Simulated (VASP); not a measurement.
# Band edges against the vacuum: Ge(110), part 2 of 3

Aim: ionisation energy and electron affinity of Ge(110), from a slab and a bulk run lined up through core potentials.

VASP 6.6.1; PBEsol; plane waves and PAW (Ge).

So far. Step 2 (Relaxing the bulk crystal): The run ended after 2 ionic steps, 0.005 eV below its first step, once forces and stress met EDIFFG = -0.02. Step 3 (Band edges of the bulk): The run ends at a pressure of -0.23 GPa.

## Step 4: Surface relaxation

System of this step: Ge(110). The cell holds 18 atoms: 18 Ge. Cell: a = 4.036 Å, b = 5.708 Å, c = 32.145 Å, α = 90.0°, β = 90.0°, γ = 90.0°. It derives from Ge. 9 layers, cut at this functional's lattice. Vacuum lies along c.

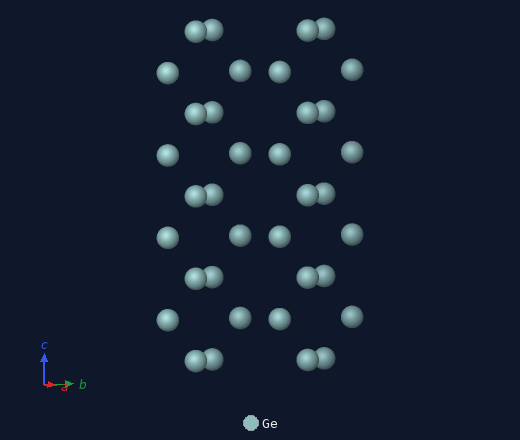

The cell of this step (germanium teal). 1×2×1 cells are drawn.

All atoms relax at the fixed cell.

File INCAR:

```
SYSTEM = Ge
PREC = Normal
ENCUT = 320
EDIFF = 1E-05
NELM = 120
ISMEAR = 0
SIGMA = 0.03
LREAL = Auto
ALGO = Fast
GGA = PS
NBANDS = 54
LORBIT = 11
LWAVE = .FALSE.
LCHARG = .FALSE.
KPAR = 2
NCORE = 2
IBRION = 2
NSW = 60
ISIF = 2
EDIFFG = -0.03
POTIM = 0.4
MAXMIX = 40
IDIPOL = 3
LDIPOL = .TRUE.
DIPOL = 0.5 0.5 0.5
```

File POSCAR:

```
Ge
1.0
    4.0362870351      0.0000000000      0.0000000000
    0.0000000000      5.7081718666      0.0000000000
    0.0000000000      0.0000000000     32.1451481402
Ge
18
Direct
    0.7500000000      0.3750000000      0.7511288500
    0.2500000000      0.6250000000      0.7511288500
    0.2500000000      0.8750000000      0.6883466400
    0.7500000000      0.1250000000      0.6883466400
    0.7500000000      0.3750000000      0.6255644200
    0.2500000000      0.6250000000      0.6255644200
    0.2500000000      0.8750000000      0.5627822100
    0.7500000000      0.1250000000      0.5627822100
    0.7500000000      0.3750000000      0.5000000000
    0.2500000000      0.6250000000      0.5000000000
    0.2500000000      0.8750000000      0.4372177900
    0.7500000000      0.1250000000      0.4372177900
    0.7500000000      0.3750000000      0.3744355800
    0.2500000000      0.6250000000      0.3744355800
    0.2500000000      0.8750000000      0.3116533600
    0.7500000000      0.1250000000      0.3116533600
    0.7500000000      0.3750000000      0.2488711500
    0.2500000000      0.6250000000      0.2488711500
```

File KPOINTS:

```
Automatic mesh
0
Gamma
6 4 1
0 0 0
```

The projector-augmented-wave data sets are Ge (PBE family, release 64).

Command:

```sh
$ mpirun -np 4 vasp_std
```

What it wrote:

```text
[banner, memory and clock lines left out]
running    4 mpi-ranks, on    1 nodes
 distrk:  each k-point on    2 cores,    2 groups
 distr:  one band on    2 cores,    1 groups

 POSCAR found type information on POSCAR Ge
 POSCAR found :  1 types and      18 ions
 [... a notice as in an earlier step ...]

 LDA part: xc-table for (Slater+PW92), standard interpolation
 POSCAR, INCAR and KPOINTS ok, starting setup
 FFT: planning ... GRIDC
 FFT: planning ... GRID_SOFT
 FFT: planning ... GRID
 WAVECAR not read
 entering main loop
       N       E                     dE             d eps       ncg     rms          rms(c)
DAV:   1     0.277250992529E+03    0.27725E+03   -0.18470E+04  1296   0.689E+02
DAV:   2    -0.528522654490E+02   -0.33010E+03   -0.31813E+03  1712   0.147E+02
DAV:   3    -0.840925038004E+02   -0.31240E+02   -0.30632E+02  1608   0.475E+01
DAV:   4    -0.850864277626E+02   -0.99392E+00   -0.98871E+00  1744   0.899E+00
DAV:   5    -0.851097882053E+02   -0.23360E-01   -0.23335E-01  1696   0.130E+00    0.853E+00
RMM:   6    -0.844018516759E+02    0.70794E+00   -0.39229E-01  1296   0.146E+00    0.508E+00
RMM:   7    -0.843727220694E+02    0.29130E-01   -0.79642E-01  1308   0.209E+00    0.149E+00
RMM:   8    -0.840300681209E+02    0.34265E+00   -0.17238E-01  1324   0.100E+00    0.359E-01
RMM:   9    -0.840347651896E+02   -0.46971E-02   -0.30873E-02  1343   0.445E-01    0.149E-01
RMM:  10    -0.840345107214E+02    0.25447E-03   -0.47218E-03  1418   0.191E-01    0.693E-02
RMM:  11    -0.840352255927E+02   -0.71487E-03   -0.91654E-04  1330   0.871E-02    0.320E-02
RMM:  12    -0.840356984335E+02   -0.47284E-03   -0.75791E-04  1302   0.589E-02    0.188E-02
RMM:  13    -0.840361272320E+02   -0.42880E-03   -0.38796E-04  1234   0.362E-02    0.108E-02
RMM:  14    -0.840362962040E+02   -0.16897E-03   -0.99061E-05  1080   0.196E-02    0.539E-03
RMM:  15    -0.840363988432E+02   -0.10264E-03   -0.41167E-05   952   0.119E-02    0.302E-03
RMM:  16    -0.840364400829E+02   -0.41240E-04   -0.11549E-05   880   0.614E-03    0.203E-03
RMM:  17    -0.840364832532E+02   -0.43170E-04   -0.65698E-06   736   0.443E-03    0.123E-03
RMM:  18    -0.840365101771E+02   -0.26924E-04   -0.30865E-06   551   0.304E-03    0.706E-04
RMM:  19    -0.840365344355E+02   -0.24258E-04   -0.79006E-07   475   0.254E-03    0.340E-04
RMM:  20    -0.840365511381E+02   -0.16703E-04   -0.13116E-06   473   0.258E-03    0.186E-04
RMM:  21    -0.840365546639E+02   -0.35258E-05   -0.37114E-07   424   0.222E-03
   1 F= -.84036555E+02 E0= -.84033898E+02  d E =-.840366E+02
 curvature:   0.00 expect dE= 0.000E+00 dE for cont linesearch  0.000E+00
 trial: gam= 0.00000 g(F)=  0.140E-01 g(S)=  0.000E+00 ort = 0.000E+00 (trialstep = 0.100E+01)
 search vector abs. value=  0.140E-01
 bond charge predicted
       N       E                     dE             d eps       ncg     rms          rms(c)
DAV:   1    -0.840471716248E+02   -0.10620E-01   -0.12301E-01  1520   0.104E+00    0.130E-01
RMM:   2    -0.840477849098E+02   -0.61328E-03   -0.90957E-03  1297   0.266E-01    0.405E-02
RMM:   3    -0.840479992429E+02   -0.21433E-03   -0.14096E-03  1343   0.102E-01    0.198E-02
RMM:   4    -0.840479940681E+02    0.51748E-05   -0.24338E-04  1356   0.404E-02    0.897E-03
RMM:   5    -0.840480281098E+02   -0.34042E-04   -0.37616E-05   985   0.165E-02    0.271E-03
RMM:   6    -0.840480322420E+02   -0.41323E-05   -0.76966E-06   842   0.735E-03
   2 F= -.84048032E+02 E0= -.84045328E+02  d E =-.114776E-01
[...]
3 F= -.84056534E+02 E0= -.84053794E+02  d E =-.199793E-01
[...]
4 F= -.84058771E+02 E0= -.84056151E+02  d E =-.223732E-02
[...]
5 F= -.84059161E+02 E0= -.84056577E+02  d E =-.262686E-02
 curvature:  -1.37 expect dE=-0.699E-03 dE for cont linesearch -0.111E-05
 trial: gam= 0.12920 g(F)=  0.510E-03 g(S)=  0.000E+00 ort = 0.469E-04 (trialstep = 0.155E+01)
 search vector abs. value=  0.567E-03
 bond charge predicted
       N       E                     dE             d eps       ncg     rms          rms(c)
DAV:   1    -0.840597147544E+02   -0.55761E-03   -0.11539E-02  1426   0.329E-01    0.335E-02
RMM:   2    -0.840597954664E+02   -0.80712E-04   -0.79878E-04  1297   0.824E-02    0.501E-02
RMM:   3    -0.840597982223E+02   -0.27559E-05   -0.15008E-04  1297   0.351E-02    0.223E-02
RMM:   4    -0.840597739654E+02    0.24257E-04   -0.57677E-05  1176   0.202E-02    0.548E-03
RMM:   5    -0.840597889511E+02   -0.14986E-04   -0.86857E-06   831   0.828E-03    0.282E-03
RMM:   6    -0.840597891757E+02   -0.22456E-06   -0.16415E-06   594   0.398E-03
   6 F= -.84059789E+02 E0= -.84057251E+02  d E =-.628366E-03
 trial-energy change:   -0.000628  1 .order   -0.000617   -0.000797   -0.000437
 step:   3.4214(harm=  3.4214)  dis= 0.00437  next Energy=   -84.060043 (dE=-0.882E-03)
 reached required accuracy - stopping structural energy minimisation
```

The job ended after 2.2 min (4 MPI ranks of Intel Xeon Platinum 8259CL at 2.50GHz (Skylake/Cascade Lake), shared host; peak memory 0.93 GiB; 7 min of CPU time).

OUTCAR, selected parts (step 4):

```text
  LATTYP: Found a simple orthorhombic cell.
 ALAT       =     4.0362870351
 B/A-ratio  =     1.4142135624
 C/A-ratio  =     7.9640391926

 Subroutine GETGRP returns: Found  8 space group operations
 (whereof  4 operations were pure point group operations)

The static configuration has the point symmetry C_2h.
 The point group associated with its full space group is D_2h.

 Found     12 irreducible k-points:

   k-points           NKPTS =     12   k-points in BZ     NKDIM =     12   number of bands    NBANDS=     54

   dimension x,y,z NGX =    18 NGY =   28 NGZ =  144
   dimension x,y,z NGXF=    36 NGYF=   56 NGZF=  288

   ENCUT  =  320.0 eV  23.52 Ry    4.85 a.u.   5.89  8.33 46.89*2*pi/ulx,y,z

   NELECT =      72.0000    total number of electrons

 dipolmoment           0.000000      0.000000     -0.000000 electrons x Angstroem

 E-fermi :  -0.3281

 k-point     1 :       0.0000    0.0000    0.0000
  band No.  band energies     occupation
    ...
     29      -1.5056      2.00000
     30      -1.0960      2.00000
     31      -1.0284      2.00000
     32      -1.0019      2.00000
     33      -0.5788      2.00000
     34      -0.2699      0.00609
     35      -0.1625      0.00000
     36      -0.1170      0.00000
     37       0.0824      0.00000
     38       0.4950      0.00000
    ...

 k-point     2 :       0.1667    0.0000    0.0000
  band No.  band energies     occupation
    ...
     32      -1.6473      2.00000
     33      -1.3352      2.00000
     34      -1.1781      2.00000
     35      -0.4598      2.00000
     36      -0.4022      1.99952
     37       0.0219      0.00000
     38       0.5926      0.00000
     39       1.4148      0.00000
     40       1.5089      0.00000
     41       1.5699      0.00000
    ...

  Total        0.1509418     -1.2503680      0.9668349      0.0000000      0.0000000      0.0000000
  in kB        0.3265318     -2.7049168      2.0915506      0.0000000      0.0000000      0.0000000
  external PRESSURE =      -0.0956114 kB  Pullay stress =       0.0000000 kB

  energy-cutoff  :      320.00
  volume of cell :      740.62
      direct lattice vectors                 reciprocal lattice vectors
     4.036287035  0.000000000  0.000000000     0.247752450  0.000000000  0.000000000
     0.000000000  5.708171867  0.000000000     0.000000000  0.175187437  0.000000000
     0.000000000  0.000000000 32.145148140     0.000000000  0.000000000  0.031108894

 POSITION                                       TOTAL-FORCE (eV/Angst)
 -----------------------------------------------------------------------------------
      3.02722      2.16947     24.14176         0.000000     -0.006551      0.017240
      1.00907      3.53870     24.14176        -0.000000      0.006551      0.017240
      1.00907      4.98029     22.14819        -0.000000      0.009245      0.020655
      3.02722      0.72788     22.14819        -0.000000     -0.009245      0.020655
      3.02722      2.13557     20.10966         0.000000     -0.001965      0.024886
      1.00907      3.57260     20.10966        -0.000000      0.001965      0.024886
      1.00907      4.99278     18.08526        -0.000000     -0.002370      0.003695
      3.02722      0.71539     18.08526        -0.000000      0.002370      0.003695
      3.02722      2.14435     16.07257        -0.000000     -0.004375      0.000000
      1.00907      3.56383     16.07257        -0.000000      0.004375      0.000000
      1.00907      4.99278     14.05988        -0.000000     -0.002370     -0.003695
      3.02722      0.71539     14.05988        -0.000000      0.002370     -0.003695
      3.02722      2.13557     12.03549        -0.000000     -0.001965     -0.024886
      1.00907      3.57260     12.03549        -0.000000      0.001965     -0.024886
      1.00907      4.98029      9.99695         0.000000      0.009245     -0.020655
      3.02722      0.72788      9.99695         0.000000     -0.009245     -0.020655
      3.02722      2.16947      8.00339         0.000000     -0.006551     -0.017240
      1.00907      3.53870      8.00339        -0.000000      0.006551     -0.017240
 -----------------------------------------------------------------------------------
    total drift:                                0.000000      0.000000     -0.000000

  FREE ENERGIE OF THE ION-ELECTRON SYSTEM (eV)
  ---------------------------------------------------
  free  energy   TOTEN  =       -84.0597891757 eV

  energy  without entropy=      -84.0547123464  energy(sigma->0) =      -84.05725076

 vacuum level on the upper side and lower side of the slab         4.421         4.421

 total charge
# of ion       s       p       d       tot
------------------------------------------
    1        1.194   1.114   0.045   2.353
    2        1.194   1.114   0.045   2.353
    3        1.165   1.179   0.059   2.403
    4        1.165   1.179   0.059   2.403
    5        1.155   1.205   0.057   2.416
    6        1.155   1.205   0.057   2.416
    7        1.147   1.224   0.057   2.427
    8        1.147   1.224   0.057   2.427
    9        1.143   1.228   0.058   2.430
   10        1.143   1.228   0.058   2.430
   11        1.147   1.224   0.057   2.427
   12        1.147   1.224   0.057   2.427
   13        1.155   1.205   0.057   2.416
   14        1.155   1.205   0.057   2.416
   15        1.165   1.179   0.059   2.403
   16        1.165   1.179   0.059   2.403
   17        1.194   1.114   0.045   2.353
   18        1.194   1.114   0.045   2.353
--------------------------------------------------
tot         20.930  21.345   0.984  43.260

[... 1 part as in an earlier step ...]

[... 7 further parts left out ...]
```

The run keeps the 8 symmetry operations of its start, so it cannot find a distortion of lower symmetry.

The steps of the relaxation:

```csv
step,energy less that of the first step (eV),largest force (eV/Å)
1,0.0000,0.2228
2,-0.0115,0.1624
3,-0.0200,0.1155
4,-0.0222,0.0560
5,-0.0226,0.0426
6,-0.0232,0.0250
```

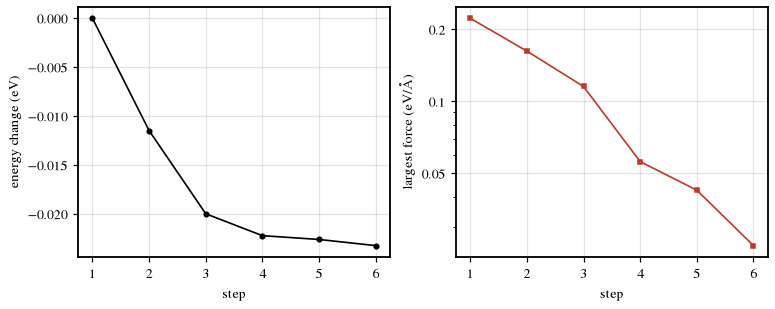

Energy and largest force along the relaxation.

The atoms that moved most (Å):

```csv
atom,dx,dy,dz,length
Ge1,0.000,0.029,-0.003,0.029
Ge17,0.000,0.029,0.003,0.029
Ge18,0.000,-0.029,0.003,0.029
Ge2,0.000,-0.029,-0.003,0.029
Ge16,0.000,0.014,-0.021,0.026
Ge15,0.000,-0.014,-0.021,0.026
Ge4,0.000,0.014,0.021,0.026
Ge3,0.000,-0.014,0.021,0.026
```

Final coordinates:

```
Ge
1.0
     4.03629    0.00000    0.00000
     0.00000    5.70817    0.00000
     0.00000    0.00000   32.14515
Ge
18
Direct
  0.75000 0.38006 0.75102
  0.25000 0.61994 0.75102
  0.25000 0.87248 0.68901
  0.75000 0.12752 0.68901
  0.75000 0.37413 0.62559
  0.25000 0.62587 0.62559
  0.25000 0.87467 0.56261
  0.75000 0.12533 0.56261
  0.75000 0.37566 0.50000
  0.25000 0.62434 0.50000
  0.25000 0.87467 0.43739
  0.75000 0.12533 0.43739
  0.75000 0.37413 0.37441
  0.25000 0.62587 0.37441
  0.25000 0.87248 0.31099
  0.75000 0.12752 0.31099
  0.75000 0.38006 0.24898
  0.25000 0.61994 0.24898
```

This step gave:

* electronic cycles: 48
* electrons: 72
* free energy (TOTEN): -84.0598 eV
* energy at zero smearing: -84.0573 eV
* Fermi energy: -0.3281 eV
* dipole moment: 0, 0, 0 e·Å

The run ended after 6 ionic steps, 0.023 eV below its first step, once the forces on the free atoms met EDIFFG = -0.03.

(Part 2 of 3 ends here.)

[Lines on the potential files, build, host, timing and source positions are cut from VASP's logs without a mark.]

[Logs are printed without paths, hosts, clocks, repeated set-up lines and the standing remarks that a program may print on its own settings, such as how far it seeks lower states.]

[Hosts, paths, dates, database ids (printed as entryN), source tags and the programs' standing remarks are cut or masked in the printed files.]

[Runs that stopped without an error message from VASP are left out.]

[In band tables of VASP the shares of atoms and orbitals are scaled to a sum of 1 inside the atoms' spheres.]
